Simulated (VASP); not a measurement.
# How biaxial strain in the (110) plane changes CdSe (F-43m)

Strain engineering needs slopes: what does biaxial strain in the (110) plane do to the lattice and the band edges of CdSe?

Program: VASP 6.6.1. Level of theory: LDA; plane waves and PAW (Cd, Se); cell typed or built by script, in the first sound run; inputs show where later runs differ. Results are calculated unless marked as measured.

## Step 1: The structure

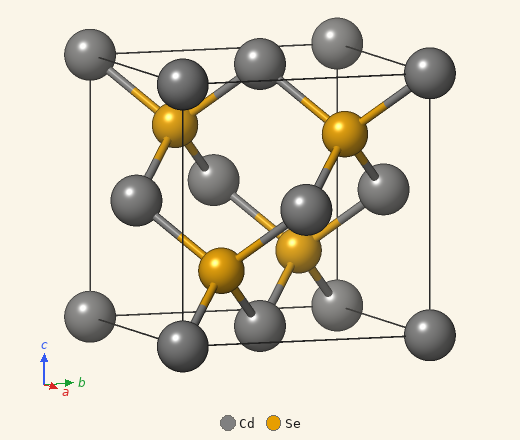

The cell as given, slightly off an axis (cadmium grey, selenium orange). This picture shows the conventional cell, with its axes. Bonds to atoms that aren't drawn are left out. Some periodic images of atoms are drawn too.

## Step 2: Relax the crystal, LDA

The series starts from the cell that this level prefers, so that zero strain is near zero stress.

This step took 2 runs in a row; the last is shown.

Level: LDA; plane waves and PAW (Cd, Se); cell typed or built by script.

File INCAR:

```
SYSTEM = CdSe
PREC = Accurate
ENCUT = 450
EDIFF = 1E-07
NELM = 120
ISMEAR = 0
SIGMA = 0.02
LREAL = .FALSE.
ALGO = Normal
GGA = CA
NBANDS = 15
LASPH = .TRUE.
LORBIT = 11
LWAVE = .FALSE.
LCHARG = .FALSE.
KPAR = 12
IBRION = 2
NSW = 40
ISIF = 3
EDIFFG = -0.005
POTIM = 0.4
```

File POSCAR:

```
CdSe
1.0
    0.0000000000      3.0102352753      3.0102352753
    3.0102352753      0.0000000000      3.0102352753
    3.0102352753      3.0102352753      0.0000000000
Cd Se
1 1
Direct
    0.0000000000      0.0000000000      0.0000000000
    0.2500000000      0.2500000000      0.2500000000
```

File KPOINTS:

```
Automatic mesh
0
Gamma
9 9 9
0 0 0
```

The projector-augmented-wave data sets are Cd and Se (LDA family, release 64).

The run is started by

```bash
$ mpirun -np 12 vasp_std
```

The log of the run:

```text
[banner, memory and clock lines left out]
running   12 mpi-ranks, on    1 nodes
[...]
|                                                                             |
|           W    W    AA    RRRRR   N    N  II  N    N   GGGG   !!!           |
|           W    W   A  A   R    R  NN   N  II  NN   N  G    G  !!!           |
|           W    W  A    A  R    R  N N  N  II  N N  N  G       !!!           |
|           W WW W  AAAAAA  RRRRR   N  N N  II  N  N N  G  GGG   !            |
|           WW  WW  A    A  R   R   N   NN  II  N   NN  G    G                |
|           W    W  A    A  R    R  N    N  II  N    N   GGGG   !!!           |
|                                                                             |
|     For optimal performance we recommend to set                             |
|       NCORE = 2 up to number-of-cores-per-socket                            |
|     NCORE specifies how many cores store one orbital (NPAR=cpu/NCORE).      |
|     This setting can greatly improve the performance of VASP for DFT.       |
[...]
|     Unfortunately you need to use the default for GW and RPA                |
|     calculations (for HF NCORE is supported but not extensively tested      |
|     yet).                                                                   |
|                                                                             |

 LDA part: xc-table for (Slater(with rela. corr.)+CA(PZ))
 , standard interpolation
 POSCAR, INCAR and KPOINTS ok, starting setup
[...]
entering main loop
       N       E                     dE             d eps       ncg     rms          rms(c)
DAV:   1     0.101608436618E+03    0.10161E+03   -0.81555E+03  1058   0.960E+02
DAV:   2    -0.319394261805E+01   -0.10480E+03   -0.98807E+02  1239   0.254E+02
DAV:   3    -0.711613717188E+01   -0.39222E+01   -0.39144E+01  1309   0.512E+01
DAV:   4    -0.713291401481E+01   -0.16777E-01   -0.16776E-01  1267   0.333E+00
[...]
DAV:  11    -0.676197850733E+01   -0.45950E-05   -0.17463E-05  1113   0.373E-02    0.124E-02
DAV:  12    -0.676197807923E+01    0.42810E-06   -0.17261E-06  1344   0.198E-02    0.468E-03
DAV:  13    -0.676197812868E+01   -0.49446E-07   -0.21884E-07  1127   0.299E-03
   1 F= -.67619781E+01 E0= -.67619781E+01  d E =-.676198E+01
[...]
reached required accuracy - stopping structural energy minimisation
```

The job ended after 2.8 s (12 MPI ranks of Intel Xeon 6975P-C (Granite Rapids), shared host; peak memory 1.9 GiB; 20 s of CPU time).

Lines that name or quote the potential files are left out of all logs, and their timing lines are given in words.

From OUTCAR (step 2):

```text
  Total       -0.0057860     -0.0057860     -0.0057860      0.0000000      0.0000000      0.0000000
  in kB       -0.1699247     -0.1699247     -0.1699247      0.0000000      0.0000000      0.0000000
  external PRESSURE =      -0.1699247 kB  Pullay stress =       0.0000000 kB

 POSITION                                       TOTAL-FORCE (eV/Angst)
 -----------------------------------------------------------------------------------
      0.00000      0.00000      0.00000         0.000000      0.000000      0.000000
      1.50512      1.50512      1.50512        -0.000000     -0.000000     -0.000000
 -----------------------------------------------------------------------------------
    total drift:                               -0.000000     -0.000000     -0.000000

  FREE ENERGIE OF THE ION-ELECTRON SYSTEM (eV)
  ---------------------------------------------------
  free  energy   TOTEN  =        -6.7619781287 eV

  energy  without entropy=       -6.7619781287  energy(sigma->0) =       -6.76197813

 reached required accuracy - stopping structural energy minimisation

[... 3 further parts left out ...]
[key lines of the parts left out:]
E-fermi :   1.2255
```

Numbers from this step:

```
energy(sigma→0) of the program : -6.7620 eV
stress, compression positive   : -0.02 along [110], -0.02 across it (mean), GPa
volume                         : 54.555 Å³
ionic steps                    : 1
```

## Step 3: Strain along the normal, LDA

One member in full: the plane is strained by 2 %, and the strain along the normal is moved by secant steps until the normal stress is under 0.012 GPa or five steps are spent; the atoms relax at each step.

This step took 3 runs, each at a new trial strain with the atoms of the one before; the last is shown.

Level: LDA; plane waves and PAW (Cd, Se); cell typed or built by script.

INCAR, as its differences from that of step 2:

```diff
@@ -15,7 +15,7 @@
 LCHARG = .FALSE.
-KPAR = 12
-IBRION = 2
-NSW = 40
-ISIF = 3
-EDIFFG = -0.005
-POTIM = 0.4
+KPAR = 3
+IBRION = 1
+NSW = 25
+ISIF = 2
+EDIFFG = -0.004
+POTIM = 0.3
```

File POSCAR:

```
CdSe
1.0
   -0.0606253340      3.0098146470      3.0704399810
    3.0098146470     -0.0606253340      3.0704399810
    2.9491893140      2.9491893140      0.0000000000
Cd Se
1 1
Direct
    0.9957134533      0.9957134533      0.0042865467
    0.2542865467      0.2542865467      0.2457134533
```

KPOINTS is that of step 2.

The run is started by

```bash
$ mpirun -np 3 vasp_std
```

The log of the run:

```text
[banner, memory and clock lines left out]
running    3 mpi-ranks, on    1 nodes
[...]
LDA part: xc-table for (Slater(with rela. corr.)+CA(PZ))
 , standard interpolation
 POSCAR, INCAR and KPOINTS ok, starting setup
[...]
entering main loop
       N       E                     dE             d eps       ncg     rms          rms(c)
DAV:   1     0.991400172735E+02    0.99140E+02   -0.82135E+03  3878   0.960E+02
DAV:   2    -0.325372076439E+01   -0.10239E+03   -0.97537E+02  4457   0.251E+02
DAV:   3    -0.710834521663E+01   -0.38546E+01   -0.38449E+01  4401   0.506E+01
DAV:   4    -0.712511290535E+01   -0.16768E-01   -0.16766E-01  4793   0.333E+00
[...]
DAV:  11    -0.675134705127E+01   -0.49028E-05   -0.18189E-05  4324   0.383E-02    0.127E-02
DAV:  12    -0.675134655901E+01    0.49227E-06   -0.19792E-06  4597   0.207E-02    0.435E-03
DAV:  13    -0.675134661530E+01   -0.56291E-07   -0.25857E-07  4261   0.323E-03
   1 F= -.67513466E+01 E0= -.67513466E+01  d E =-.675135E+01
 BRION: g(F)=  0.796E-05 g(S)=  0.000E+00
[...]
N       E                     dE             d eps       ncg     rms          rms(c)
DAV:   1    -0.675135240474E+01   -0.58457E-05   -0.12574E-03  3778   0.238E-01    0.585E-03
DAV:   2    -0.675135326845E+01   -0.86372E-06   -0.99089E-06  4569   0.231E-02    0.220E-03
DAV:   3    -0.675135325467E+01    0.13788E-07   -0.61606E-08  3296   0.214E-03
   2 F= -.67513533E+01 E0= -.67513533E+01  d E =-.663937E-05
 BRION: g(F)=  0.378E-05 g(S)=  0.000E+00 retain N=  1 mean eig= 3.22
 eig:   3.219
[...]
N       E                     dE             d eps       ncg     rms          rms(c)
DAV:   1    -0.675135555327E+01   -0.22848E-05   -0.61952E-03  3750   0.529E-01    0.129E-02
DAV:   2    -0.675135977310E+01   -0.42198E-05   -0.48648E-05  4569   0.512E-02    0.489E-03
DAV:   3    -0.675135971184E+01    0.61260E-07   -0.31840E-07  4485   0.472E-03
   3 F= -.67513597E+01 E0= -.67513597E+01  d E =-.645718E-05
 BRION: g(F)=  0.281E-07 g(S)=  0.000E+00 retain N=  1 mean eig= 3.52
 eig:   3.523
 reached required accuracy - stopping structural energy minimisation
```

Wall time 20 s (3 MPI ranks); peak memory 0.62 GiB.

Parts of OUTCAR (step 3):

```text
  Total       -0.3437077     -0.3437077     -0.4864299      0.3428303      0.0000000      0.0000000
  in kB       -9.9029812     -9.9029812    -14.0151257      9.8777029      0.0000000      0.0000000
  external PRESSURE =     -11.2736961 kB  Pullay stress =       0.0000000 kB

 POSITION                                       TOTAL-FORCE (eV/Angst)
 -----------------------------------------------------------------------------------
      2.94919      2.94919      6.11565        -0.000000     -0.000000      0.000697
      1.47459      1.47459      1.56045         0.000000      0.000000     -0.000697
 -----------------------------------------------------------------------------------
    total drift:                                0.000000      0.000000     -0.000093

  FREE ENERGIE OF THE ION-ELECTRON SYSTEM (eV)
  ---------------------------------------------------
  free  energy   TOTEN  =        -6.7513597118 eV

  energy  without entropy=       -6.7513597118  energy(sigma->0) =       -6.75135971

[... 1 part as in an earlier step ...]

[... 3 further parts left out ...]
[key lines of the parts left out:]
E-fermi :   1.1846
```

This run gave:

- energy(sigma→0) of the program: -6.7514 eV
- stress, compression positive: 0.00 along [110], -1.69 across it (mean), GPa
- ionic steps: 3

## Step 4: Band edges, TB-mBJ with spin-orbit coupling

Short lines in KPOINTS_OPT sample the zone centre along and across the axis, for masses, and the other valleys.

Level: TB-mBJ, spin-orbit coupling; plane waves and PAW (Cd, Se); cell typed or built by script.

File INCAR:

```
SYSTEM = CdSe
PREC = Accurate
ENCUT = 450
EDIFF = 1E-06
NELM = 150
ISMEAR = 0
SIGMA = 0.02
LREAL = .FALSE.
ALGO = Normal
METAGGA = MBJ
LASPH = .TRUE.
LNONCOLLINEAR = .TRUE.
MAGMOM = 0 0 0 0 0 0
NBANDS = 28
GGA_COMPAT = .FALSE.
LSORBIT = .TRUE.
LWAVE = .FALSE.
LCHARG = .FALSE.
KPAR = 3
```

File POSCAR:

```
CdSe
1.0
   -0.0606253340      3.0098146470      3.0704399810
    3.0098146470     -0.0606253340      3.0704399810
    2.9491893140      2.9491893140      0.0000000000
Cd Se
1 1
Direct
    0.9958913837      0.9958913837      0.0041086163
    0.2541086163      0.2541086163      0.2458913837
```

File KPOINTS:

```
Automatic mesh
0
Gamma
7 7 7
0 0 0
```

File KPOINTS_OPT:

```
Line mode
6
Line-mode
Reciprocal
  0.00000000   0.00000000   0.00000000
  0.01659502   0.01659502   0.03319004

  0.00000000   0.00000000   0.00000000
 -0.01727730   0.01727730   0.00000000

  0.31000000   0.31000000   0.00000000
  0.50000000   0.50000000   0.00000000

  0.00000000   0.31000000   0.31000000
  0.00000000   0.50000000   0.50000000

  0.45000000   0.45000000   0.45000000
  0.50000000   0.50000000   0.50000000

  0.45000000   0.00000000   0.00000000
  0.50000000   0.00000000   0.00000000

  0.42500000   0.42500000   0.00000000
  0.42451756   0.44895134   0.02346890

  0.50000000   0.50000000   0.50000000
  0.48272270   0.51727730   0.50000000
```

The run is started by

```bash
$ mpirun -np 3 vasp_ncl
```

The log of the run:

```text
[banner, memory and clock lines left out]
running    3 mpi-ranks, on    1 nodes
[...]
|                                                                             |
|               ----> ADVICE to this user running VASP <----                  |
|                                                                             |
|     You enforced a specific xc type in the INCAR file but a different       |
|     [... a line on the potential file left out ...]
|     I HOPE YOU KNOW WHAT YOU ARE DOING!                                     |
|                                                                             |

 LDA part: xc-table for (None), standard interpolation
 POSCAR, INCAR and KPOINTS ok, starting setup
[...]
entering main loop
       N       E                     dE             d eps       ncg     rms          rms(c)
DAV:   1     0.237717214818E+02    0.23772E+02   -0.79268E+03  6336   0.103E+03
DAV:   2    -0.904164678106E+02   -0.11419E+03   -0.10985E+03  6848   0.285E+02
DAV:   3    -0.961157269688E+02   -0.56993E+01   -0.56620E+01  7300   0.642E+01
DAV:   4    -0.961577322572E+02   -0.42005E-01   -0.41986E-01  6800   0.533E+00
[...]
DAV:  52    -0.941557919199E+02   -0.24045E-05   -0.10279E-11  3136   0.213E-05    0.261E-05
DAV:  53    -0.941557901578E+02    0.17621E-05   -0.17926E-12  3136   0.194E-05    0.355E-06
DAV:  54    -0.941557903253E+02   -0.16749E-06    0.73752E-13  3136   0.626E-06
   1 F= -.94155790E+02 E0= -.94155790E+02  d E =-.534010E-31  mag=     0.0000    -0.0000     0.0000
 Start KPOINTS_OPT (optional k-point list driver)
k-point batch [1-48\48]
       N       E                     dE             ncg
DAV:   1     0.206383886278E+04   -0.15010E+05     2760
DAV:   2    -0.344723363801E+04   -0.55111E+04     3036
DAV:   3    -0.370659056192E+04   -0.25936E+03     3168
DAV:   4    -0.370848240811E+04   -0.18918E+01     3124
DAV:   5    -0.370849846725E+04   -0.16059E-01     3040
DAV:   6    -0.370849875727E+04   -0.29002E-03     3116
DAV:   7    -0.370849876421E+04   -0.69364E-05     2912
DAV:   8    -0.370849876442E+04   -0.21807E-06     2324
```

It took 6.1 min on 3 MPI ranks; peak memory 1.7 GiB; 17 min of CPU time.

Parts of OUTCAR (step 4):

```text
  LATTYP: Found a body centered orthorhombic cell.
 ALAT       =     4.1707835259
 B/A-ratio  =     1.0411132193
 C/A-ratio  =     1.4723564347

 Subroutine GETGRP returns: Found  4 space group operations
 (whereof  4 operations were pure point group operations)

The static configuration has the point symmetry C_2v.

 Found    112 irreducible k-points:

   k-points           NKPTS =    112   k-points in BZ     NKDIM =    112   number of bands    NBANDS=     28

   dimension x,y,z NGX =    30 NGY =   30 NGZ =   30
   dimension x,y,z NGXF=    60 NGYF=   60 NGZF=   60

   ENCUT  =  450.0 eV  33.07 Ry    5.75 a.u.   7.44  7.44  7.21*2*pi/ulx,y,z

   NELECT =      18.0000    total number of electrons

 E-fermi :   1.7616

 k-point     1 :       0.0000    0.0000    0.0000
  band No.  band energies     occupation
    ...
     14       1.1777      1.00000
     15       1.4719      1.00000
     16       1.4719      1.00000
     17       1.6045      1.00000
     18       1.6045      1.00000
     19       3.3838      0.00000
     20       3.3838      0.00000
     21       7.8856      0.00000
     22       7.8856      0.00000
     23       8.2495      0.00000
    ...

 k-point     2 :       0.1429    0.0000    0.0000
  band No.  band energies     occupation
    ...
     14       0.2615      1.00000
     15       1.1728      1.00000
     16       1.1885      1.00000
     17       1.4500      1.00000
     18       1.4658      1.00000
     19       4.2628      0.00000
     20       4.2693      0.00000
     21       7.8813      0.00000
     22       7.8904      0.00000
     23       8.3763      0.00000
    ...

  Total      -31.6057509    -31.6057509    -31.7712319      0.3515250      0.0000000      0.0000000
  in kB     -910.6318236   -910.6318236   -915.3996965     10.1282156      0.0000001      0.0000001
  external PRESSURE =    -912.2211146 kB  Pullay stress =       0.0000000 kB

 POSITION                                       TOTAL-FORCE (eV/Angst)
 -----------------------------------------------------------------------------------
      2.94919      2.94919      6.11565        -0.000000     -0.000000      0.114106
      1.47459      1.47459      1.56045         0.000000      0.000000     -0.114106
 -----------------------------------------------------------------------------------
    total drift:                                0.000000      0.000000      0.291286

  FREE ENERGIE OF THE ION-ELECTRON SYSTEM (eV)
  ---------------------------------------------------
  free  energy   TOTEN  =       -94.1557903253 eV

  energy  without entropy=      -94.1557903253  energy(sigma->0) =      -94.15579033

 Spin-Orbit-Coupling matrix elements
 Ion:    1  E_soc:     -0.0541503
 Ion:    2  E_soc:     -0.0361335

[... 1 part as in an earlier step ...]

[... 7 further parts left out ...]
```

## Step 5: Band edges, r2SCAN with spin-orbit coupling

Short lines in KPOINTS_OPT sample the zone centre along and across the axis, for masses, and the other valleys.

Level: r2SCAN, spin-orbit coupling; plane waves and PAW (Cd, Se); cell typed or built by script.

INCAR, as its differences from that of step 4:

```diff
@@ -4,3 +4,3 @@
 EDIFF = 1E-06
-NELM = 150
+NELM = 100
 ISMEAR = 0
@@ -9,3 +9,3 @@
 ALGO = Normal
-METAGGA = MBJ
+METAGGA = R2SCAN
 LASPH = .TRUE.
```

POSCAR is that of step 4.

KPOINTS is that of step 4.

KPOINTS_OPT is that of step 4.

The run is started by

```bash
$ mpirun -np 3 vasp_ncl
```

The log of the run:

```text
[banner, memory and clock lines left out]
running    3 mpi-ranks, on    1 nodes
[...]
[... a notice as in an earlier step ...]

 LDA part: xc-table for (None), standard interpolation
 POSCAR, INCAR and KPOINTS ok, starting setup
[...]
entering main loop
       N       E                     dE             d eps       ncg     rms          rms(c)
DAV:   1    -0.402545437054E+03   -0.40255E+03   -0.80770E+03  6336   0.106E+03
DAV:   2    -0.519510609095E+03   -0.11697E+03   -0.11233E+03  6836   0.289E+02
DAV:   3    -0.525662710013E+03   -0.61521E+01   -0.61122E+01  7264   0.675E+01
DAV:   4    -0.525708262518E+03   -0.45553E-01   -0.45531E-01  6788   0.561E+00
[...]
DAV:  12    -0.520892759854E+03    0.37273E-04   -0.83169E-05  6712   0.134E-01    0.505E-02
DAV:  13    -0.520892755393E+03    0.44611E-05   -0.38504E-05  6692   0.720E-02    0.180E-02
DAV:  14    -0.520892755651E+03   -0.25815E-06   -0.24031E-06  6736   0.160E-02
   1 F= -.52089276E+03 E0= -.52089276E+03  d E =-.170363E-33  mag=    -0.0000     0.0000     0.0000
 Start KPOINTS_OPT (optional k-point list driver)
k-point batch [1-48\48]
       N       E                     dE             ncg
DAV:   1     0.149722618613E+04   -0.15576E+05     2744
DAV:   2    -0.414992810655E+04   -0.56472E+04     3032
DAV:   3    -0.442904824738E+04   -0.27912E+03     3152
DAV:   4    -0.443112273290E+04   -0.20745E+01     2952
DAV:   5    -0.443113674694E+04   -0.14014E-01     2972
DAV:   6    -0.443113694321E+04   -0.19626E-03     2984
DAV:   7    -0.443113694711E+04   -0.38997E-05     2596
DAV:   8    -0.443113694725E+04   -0.14170E-06     1952
```

Run time: 5.5 min. Hardware: 3 MPI ranks; peak memory 1.6 GiB; 16 min of CPU time.

From OUTCAR (step 5):

```text
  Total        0.7382218      0.7382218      0.6247596      0.3427830     -0.0000000     -0.0000000
  in kB       21.2698078     21.2698078     18.0007101      9.8763391     -0.0000000     -0.0000000
  external PRESSURE =      20.1801085 kB  Pullay stress =       0.0000000 kB

 POSITION                                       TOTAL-FORCE (eV/Angst)
 -----------------------------------------------------------------------------------
      2.94919      2.94919      6.11565         0.000000      0.000000     -0.028337
      1.47459      1.47459      1.56045        -0.000000     -0.000000      0.028337
 -----------------------------------------------------------------------------------
    total drift:                               -0.000000     -0.000000      0.000740

  FREE ENERGIE OF THE ION-ELECTRON SYSTEM (eV)
  ---------------------------------------------------
  free  energy   TOTEN  =      -520.8927556511 eV

  energy  without entropy=     -520.8927556511  energy(sigma->0) =     -520.89275565

[... 2 parts as in an earlier step ...]

[... 1 further part left out ...]
[key lines of the parts left out:]
E-fermi :   1.2610
```

This run gave:

| Property | Result |
| --- | --- |
| energy(sigma→0) of the program | -520.8928 eV |
| stress, compression positive | 3.11 along [110], 1.47 across it (mean), GPa |

The run ends at a pressure of 2.02 GPa, with forces up to 0.028 eV/Å.

(Part 1 of 2 ends here.)

[Lines on the potential files, build, host, timing and source positions are cut from VASP's logs without a mark.]

[Logs are printed without paths, hosts, clocks, repeated set-up lines and the standing remarks that a program may print on its own settings, such as how far it seeks lower states.]

[Hosts, paths, dates, database ids (printed as entryN), source tags and the programs' standing remarks are cut or masked in the printed files.]

[In band tables of VASP the shares of atoms and orbitals are scaled to a sum of 1 inside the atoms' spheres.]
